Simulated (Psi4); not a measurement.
**CH3PSi: field calculation (part 1 of 2)**

The run: field calculation of CH3PSi, SMILES [SiH3]C#P. Method and program: DLPNO-MP2/cc-pVDZ-DK, RHF, sfX2C, in an applied electric field (Psi4 1.11).

The geometry comes from this level: GFN2-xTB.

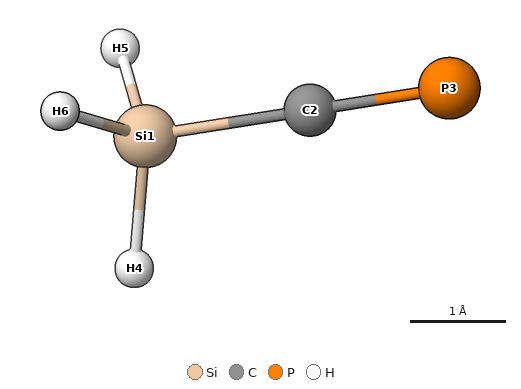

*The structure (ball-and-stick view, seen at a tilt; atoms are numbered from 1 in the order of the input).*

Bond lengths as drawn: C–P 1.56 Å, C–Si 1.85 Å and H–Si 1.47 Å.

**Key numbers**

- outcome: converged
- total energy: −671.014981 hartree
- SCF energy: −670.664984 hartree
- MP2 energy: −671.014981 hartree
- correlation energy: −0.349997 hartree
- basis functions: 65
- HOMO of the SCF reference: −10.35 eV
- LUMO of the SCF reference: 1.64 eV
- hardware: 1 thread of Intel Xeon (Granite Rapids), 192 GiB of memory available, shared host
- wall time: 2.2 s
- peak memory: 0.27 GiB

**The input (calc.inp)**
```
memory 1600 mb

molecule {
  0 1
  Si    -0.390150     0.455330    -0.249090
  C      0.719980    -0.840150     0.459520
  P      1.658490    -1.935110     1.057730
  H     -1.575110    -0.211890    -0.794360
  H      0.346350     1.156750    -1.303760
  H     -0.759570     1.375070     0.829960
  symmetry c1
  no_reorient
  no_com
}

set basis cc-pVDZ-DK
set scf_type df
set freeze_core true
set pno_convergence tight
set perturb_h true
set perturb_with dipole
set perturb_dipole [0.0, -0.005, 0.0]
set relativistic x2c

energy("dlpno-mp2")
print_variables()
```

Run as:
```bash
psi4 calc.inp calc.out -n 1
```

**Log**
```
Psi4 1.11 release

Relativistic analytic gradients are not implemented yet, re-routing to finite differences.

   => Loading Basis Set <=

    Name: CC-PVDZ-DK
    Role: ORBITAL
    Keyword: BASIS

         ---------------------------------------------------------
                                   SCF
                              RHF Reference
                        1 Threads,   1525 MiB Core
         ---------------------------------------------------------

  ==> Geometry <==

    Molecular point group: c1
    Full point group: C1

    Geometry (in Angstrom), charge = 0, multiplicity = 1:

       Center              X                  Y                   Z               Mass
    ------------   -----------------  -----------------  -----------------  -----------------
         SI          -0.390150000000     0.455330000000    -0.249090000000    27.976926534650
         C            0.719980000000    -0.840150000000     0.459520000000    12.000000000000
         P            1.658490000000    -1.935110000000     1.057730000000    30.973761998420
         H           -1.575110000000    -0.211890000000    -0.794360000000     1.007825032230
         H            0.346350000000     1.156750000000    -1.303760000000     1.007825032230
         H           -0.759570000000     1.375070000000     0.829960000000     1.007825032230

  Running in c1 symmetry.

  Rotational constants: A =      2.87234  B =      0.06210  C =      0.06210 [cm^-1]
  Rotational constants: A =  86110.73338  B =   1861.67485  C =   1861.66401 [MHz]
  Nuclear repulsion =  112.575766431063343

  Charge       = 0
  Multiplicity = 1
  Electrons    = 38
  Nalpha       = 19
  Nbeta        = 19

  ==> Algorithm <==

  SCF Algorithm Type is DF.
  DIIS enabled.
  MOM disabled.
  Fractional occupation disabled.
  Guess Type is SAD.
  Energy threshold   = 1.00e-08
  Density threshold  = 1.00e-08
  Integral threshold = 1.00e-12

  ==> Primary Basis <==

  Basis Set: CC-PVDZ-DK
    Blend: CC-PVDZ-DK
    Number of shells: 31
    Number of basis functions: 65
    Number of Cartesian functions: 68
    Spherical Harmonics?: true
    Max angular momentum: 2

   => Loading Basis Set <=

    Name: (CC-PVDZ-DK AUX)
    Role: JKFIT
    Keyword: DF_BASIS_SCF

   => Loading Basis Set <=

    Name: (CC-PVDZ-DK AUX)
    Role: DECON
    Keyword: BASIS_RELATIVISTIC

  ==> Integral Setup <==

  DFHelper Memory: AOs need 0.014 GiB; user supplied 1.118 GiB.
  SCF_SUBTYPE=INCORE selected. In-core MEM_DF algorithm will be used.
  Using in-core AOs.

  ==> MemDFJK: Density-Fitted J/K Matrices <==

    J tasked:                   Yes
    K tasked:                   Yes
    wK tasked:                   No
    Memory [MiB]:              1144
    Algorithm:                 Core
    Schwarz Cutoff:           1E-12
    Mask sparsity (%):       0.0000
    Fitting Condition:        1E-10

   => Auxiliary Basis Set <=

  Basis Set: (CC-PVDZ-DK AUX)
    Blend: DEF2-UNIVERSAL-JKFIT
    Number of shells: 119
    Number of basis functions: 385
    Number of Cartesian functions: 459
    Spherical Harmonics?: true
    Max angular momentum: 4

 OEINTS: Using relativistic (X2C) overlap, kinetic, and potential integrals.
  Perturbing V by -0.005000 mu(y).

  perturb_with = DIPOLE         ------------------------------------------------------------
         Spin-Free X2C Integrals at the One-Electron Level (SFX2C-1e)
         ------------------------------------------------------------

  ==> X2C Options <==

    Computational Basis: CC-PVDZ-DK
    X2C Basis: (CC-PVDZ-DK AUX)
    The X2C Hamiltonian will be computed in the X2C Basis

    Perturbing V by -0.005000 mu(y).

    Comparing only 65 out of 129 elements of H_Dirac

    The 1-norm of |H_X2C - H_Dirac| is: 90.929528794531

    WARNING: The X2C and Dirac Hamiltonians have substatially different eigenvalues!
             This is probably caused by the recontraction of the basis set.

  Minimum eigenvalue in the overlap matrix is 5.9594031408E-03.
  Reciprocal condition number of the overlap matrix is 1.4674075146E-03.
    Using symmetric orthogonalization.

  ==> Pre-Iterations <==

  SCF Guess: Superposition of Atomic Densities via on-the-fly atomic UHF (no occupation information).

   -------------------------
    Irrep   Nso     Nmo
   -------------------------
     A         65      65
   -------------------------
    Total      65      65
   -------------------------

  ==> Iterations <==

                           Total Energy        Delta E     RMS |[F,P]|

   @DF-RHF iter SAD:  -669.78967462605647   -6.69790e+02   0.00000e+00
   @DF-RHF iter   1:  -670.60647889954157   -8.16804e-01   3.95055e-03 ADIIS/DIIS
   @DF-RHF iter   2:  -670.63306085912927   -2.65820e-02   3.45266e-03 ADIIS/DIIS
   @DF-RHF iter   3:  -670.66282931594037   -2.97685e-02   5.95481e-04 ADIIS/DIIS
   @DF-RHF iter   4:  -670.66485364416030   -2.02433e-03   1.67644e-04 ADIIS/DIIS
   @DF-RHF iter   5:  -670.66497609960777   -1.22455e-04   3.86537e-05 DIIS
   @DF-RHF iter   6:  -670.66498292974939   -6.83014e-06   1.06173e-05 DIIS
   @DF-RHF iter   7:  -670.66498352120686   -5.91457e-07   2.74461e-06 DIIS
   @DF-RHF iter   8:  -670.66498357028877   -4.90819e-08   5.57839e-07 DIIS
   @DF-RHF iter   9:  -670.66498357183593   -1.54716e-09   6.99729e-08 DIIS
   @DF-RHF iter  10:  -670.66498357187311   -3.71756e-11   2.12154e-08 DIIS
   @DF-RHF iter  11:  -670.66498357187618   -3.06954e-12   8.08219e-09 DIIS
  Energy and wave function converged.

  ==> Post-Iterations <==

    Orbital Energies [Eh]
    ---------------------

    Doubly Occupied:

       1A    -80.183025     2A    -68.961889     3A    -11.281167
       4A     -7.544757     5A     -6.174451     6A     -5.399936
       7A     -5.398867     8A     -5.398862     9A     -4.253519
      10A     -4.252880    11A     -4.252804    12A     -0.968177
      13A     -0.771238    14A     -0.602882    15A     -0.505158
      16A     -0.501797    17A     -0.475103    18A     -0.380821
      19A     -0.380439

    Virtual:

      20A      0.060301    21A      0.060392    22A      0.156443
      23A      0.205195    24A      0.208735    25A      0.228884
      26A      0.263185    27A      0.403080    28A      0.406993
      29A      0.410912    30A      0.514795    31A      0.515122
      32A      0.517863    33A      0.550943    34A      0.589403
      35A      0.589658    36A      0.641886    37A      0.642526
      38A      0.655100    39A      0.671177    40A      0.671216
      41A      0.762496    42A      0.817731    43A      0.817829
      44A      0.904817    45A      0.905044    46A      1.009225
      47A      1.118292    48A      1.121289    49A      1.150271
      50A      1.200479    51A      1.431295    52A      1.445045
      53A      1.445182    54A      1.474730    55A      1.570196
      56A      1.572504    57A      1.760368    58A      1.814503
      59A      1.817087    60A      2.004200    61A      2.004321
      62A      2.139769    63A      2.290784    64A      2.294796
      65A      2.393184

    Final Occupation by Irrep:
              A
    DOCC [    19 ]
    NA   [    19 ]
    NB   [    19 ]

  @DF-RHF Final Energy:  -670.66498357187618

   => Energetics <=

    Nuclear Repulsion Energy =            112.5757664310633430
    One-Electron Energy =               -1151.1059531818339110
    Two-Electron Energy =                 367.8652031788943191
    Total Energy =                       -670.6649835718762915

Computation Completed

Properties will be evaluated at   0.000000,   0.000000,   0.000000 [a0]

Properties computed using the SCF density matrix

 Multipole Moments:

 ------------------------------------------------------------------------------------
     Multipole            Electronic (a.u.)      Nuclear  (a.u.)        Total (a.u.)
 ------------------------------------------------------------------------------------

 L = 1.  Multiply by 2.5417464519 to convert [e a0] to [Debye]
 Dipole X            :        -41.2794739           41.0954961           -0.1839778
 Dipole Y            :         48.3529313          -47.9480210            0.4049103
 Dipole Z            :        -26.3243170           26.2060605           -0.1182565
 Magnitude           :                                                    0.4602008

 ------------------------------------------------------------------------------------

	total time  =          1 seconds =       0.02 minutes

  //>>>>>>>>>>>>>>>>>>>>>>>>>>>>>>>>>>>//
  //             DLPNO-MP2             //
  //<<<<<<<<<<<<<<<<<<<<<<<<<<<<<<<<<<<//

   => Loading Basis Set <=

    Name: (CC-PVDZ-DK AUX)
    Role: RIFIT
    Keyword: DF_BASIS_MP2

   --------------------------------------------
                     DLPNO-MP2
   --------------------------------------------

  DLPNO convergence set to TIGHT.

  Detailed DLPNO thresholds and cutoffs:
    T_CUT_DO     = 5.000e-03
    T_CUT_PNO    = 1.000e-09
    T_CUT_DO_IJ  = 1.000e-05
    T_CUT_PRE    = 1.000e-06
    T_CUT_DO_PRE = 3.000e-02
    T_CUT_MKN    = 1.000e-03
    T_CUT_CLMO   = 1.000e-04
    T_CUT_CPAO   = 1.000e-04
    S_CUT        = 1.000e-08
    F_CUT        = 1.000e-05

  ==> Boys Localizer <==

    Convergence =   1.000E-12
    Maxiter     =        1000

    Iteration                   Metric       Residual
    @Boys    0   5.4888491363562991E+01              -
    @Boys    1   8.1804942503086210E+01   4.903842E-01
    @Boys    2   1.0052005858765210E+02   2.287773E-01
    @Boys    3   1.0190368705271247E+02   1.376470E-02
    @Boys    4   1.0191059445302045E+02   6.778362E-05
    @Boys    5   1.0191067922142037E+02   8.317918E-07
    @Boys    6   1.0191070818453973E+02   2.842010E-07
    @Boys    7   1.0191072282832407E+02   1.436923E-07
    @Boys    8   1.0191074105642409E+02   1.788634E-07
    @Boys    9   1.0191075484086319E+02   1.352599E-07
    @Boys   10   1.0191077266878233E+02   1.749366E-07
    @Boys   11   1.0191078395155805E+02   1.107123E-07
    @Boys   12   1.0191079504130937E+02   1.088182E-07
    @Boys   13   1.0191080573025144E+02   1.048853E-07
    @Boys   14   1.0191082083223390E+02   1.481882E-07
    @Boys   15   1.0191083418469989E+02   1.310211E-07
    @Boys   16   1.0191084262322067E+02   8.280298E-08
    @Boys   17   1.0191085093873406E+02   8.159596E-08
    @Boys   18   1.0191085813423661E+02   7.060585E-08
    @Boys   19   1.0191086467990037E+02   6.422931E-08
    @Boys   20   1.0191087262455230E+02   7.795687E-08
    @Boys   21   1.0191088126496780E+02   8.478404E-08
    @Boys   22   1.0191088785635966E+02   6.467800E-08
    @Boys   23   1.0191089524937806E+02   7.254395E-08
    @Boys   24   1.0191090104735704E+02   5.689263E-08
    @Boys   25   1.0191090753593588E+02   6.366913E-08
    @Boys   26   1.0191091170103320E+02   4.086999E-08
    @Boys   27   1.0191091758762994E+02   5.776218E-08
    @Boys   28   1.0191092179484113E+02   4.128322E-08
    @Boys   29   1.0191092763909049E+02   5.734664E-08
    @Boys   30   1.0191093152037934E+02   3.808511E-08
    @Boys   31   1.0191093608932675E+02   4.483275E-08
    @Boys   32   1.0191093952064371E+02   3.366976E-08
    @Boys   33   1.0191094344415484E+02   3.849941E-08
    @Boys   34   1.0191094594830480E+02   2.457194E-08
    @Boys   35   1.0191094910534673E+02   3.097844E-08
    @Boys   36   1.0191095252124451E+02   3.351846E-08
    @Boys   37   1.0191095458141655E+02   2.021541E-08
    @Boys   38   1.0191095722734379E+02   2.596313E-08
    @Boys   39   1.0191095902361495E+02   1.762589E-08
    @Boys   40   1.0191096083309385E+02   1.775549E-08
    @Boys   41   1.0191096312035245E+02   2.244370E-08
    @Boys   42   1.0191096546103076E+02   2.296788E-08
    @Boys   43   1.0191096694440940E+02   1.455563E-08
```
